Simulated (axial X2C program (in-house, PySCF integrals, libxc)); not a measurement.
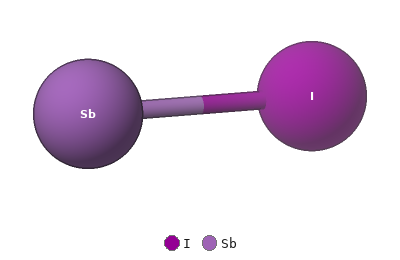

Fig. 1: The molecule at the reference distance of 2.587 Å.

# ISb⁺: relativistic diatomic calculation

ISb⁺, single determinant with M_S = 1/2 and |Λ| = 1. Computed at this level: PBE0, spin-free X2C-1e, I dyall-cv3z, Sb dyall-cv3z (cores contracted) (axial X2C program (in-house, PySCF integrals, libxc)).

## Input
```
{"zs": [53, 51], "q": 1, "bas": ["dyall-cv3z", "dyall-cv3z"], "levels": ["PBE0", "HF", "r2SCAN"], "cc": true, "r0": 2.73, "thr": -1.0, "nmax": 90, "npts": 10, "nst": 2, "ntry": 6}
```

The line is the task of a batch: nuclear charges, charge, bases, the levels to run, a first guess of the distance and further settings. This report covers PBE0 without spin-orbit coupling. The log is that of the reference distance 2.587 Å, started from orbitals converged before.

Launched within a batch (the task file carries these settings):
```bash
python <driver script> task.json out
```

## Log
```
spin-free X2C-1e  PBE0
basis functions 248  fitting functions 1279  grid points 5804
iter        total energy     max residual
   1     -13595.576041308     5.62e-05
   2     -13595.576041317     4.26e-05
   3     -13595.576041334     4.80e-06
   4     -13595.576041335     3.53e-06
converged
one-electron -19734.54292378  Coulomb 5940.56456418  exact exchange -87.35643583  xc functional -267.14654204  nuclear repulsion 552.90529614
```

## The points of the curve

| R (Å) | E (hartree) | dipole (D; origin at the first atom, positive when the second is positive) | highest filled (eV) | lowest empty (eV) |
| --- | --- | --- | --- | --- |
| 2.432 | −13595.569823 | 7.63 | −11.81 | −10.06 |
| 2.509 | −13595.574998 | 8.18 | −11.91 | −10.17 |
| 2.587 | −13595.576041 | 8.71 | −12.01 | −10.28 |
| 2.678 | −13595.573450 | 9.32 | −12.12 | −10.39 |
| 2.768 | −13595.568001 | 9.89 | −12.21 | −10.51 |

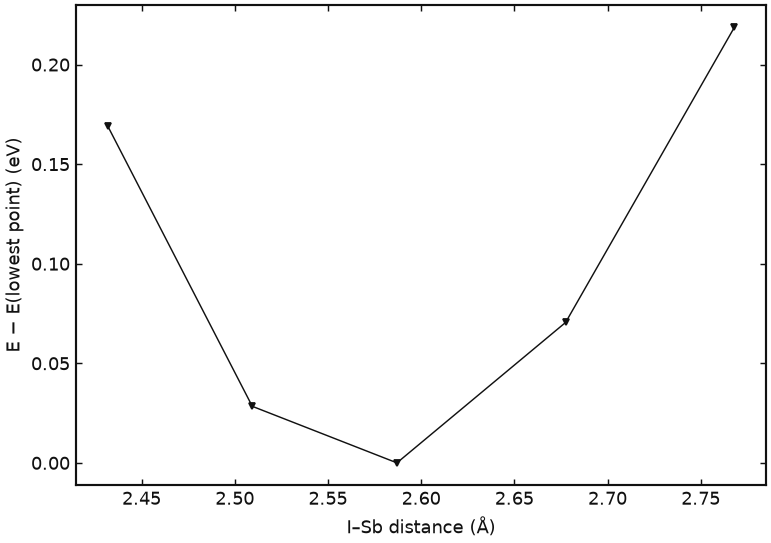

Fig. 2: Energy at 5 bond lengths, for one set of occupations held fixed; the line joins the points. A polynomial of degree 3 through 5 points gives rₑ = 2.571 Å, ωₑ = 253.4 cm⁻¹ and Bₑ = 0.04119 cm⁻¹. The minimum lies 3.23 eV below I + Sb⁺, each computed as one determinant at the same level.

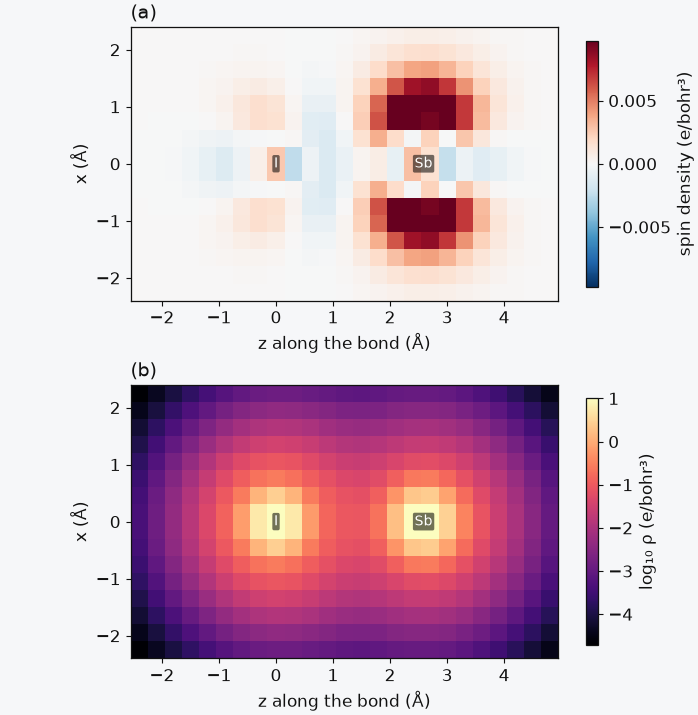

Fig. 3: (a) spin density; (b) electron density on a logarithmic scale, in a plane that holds the axis, at 2.59 Å, on points 0.3 Å apart (one half computed, the other mirrored); the structure near the nuclei is finer than these points.

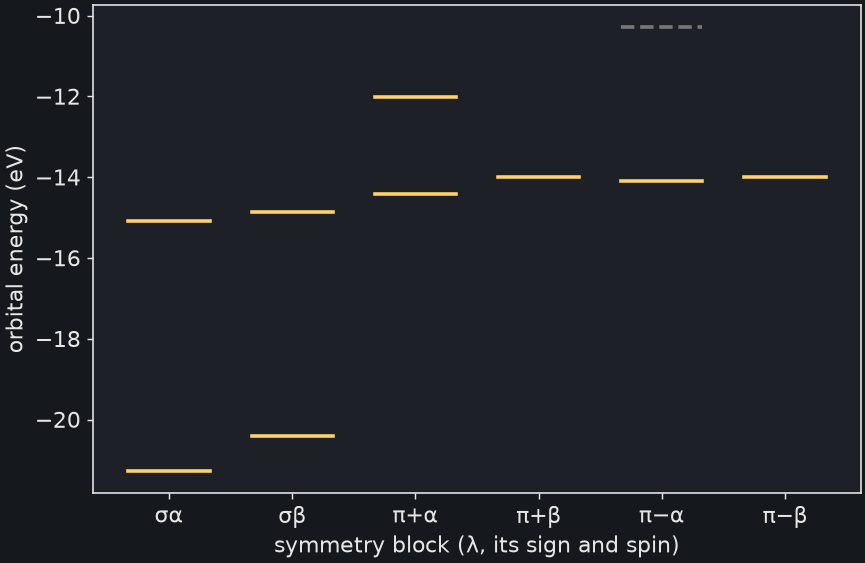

Fig. 4: Orbital energies near the frontier at 2.59 Å, filled (solid) and empty (dashed); a label such as π−α means λ = −1 and α spin. The highest filled orbital (π+α; 69 % Sb p, 27 % I p) lies at −12.01 eV, the lowest empty one (π−α; 74 % Sb p, 22 % I p) at −10.28 eV.

## Results in brief

| quantity | value |
| --- | --- |
| outcome | converged |
| bond length rₑ | 2.571 Å |
| ωₑ | 253.4 cm⁻¹ |
| energy at the minimum | −13595.57611 hartree |
| depth below the fragments | 3.23 eV |
| largest ⟨S²⟩ along the curve | 0.80 |
| hardware | 1 thread of Arm Neoverse V2, 24 GiB of memory available, shared host |
| wall time | 6.3 s |
| peak memory | 0.81 GiB |

## Notes

Limits: 5 of the 10 points asked for were kept.
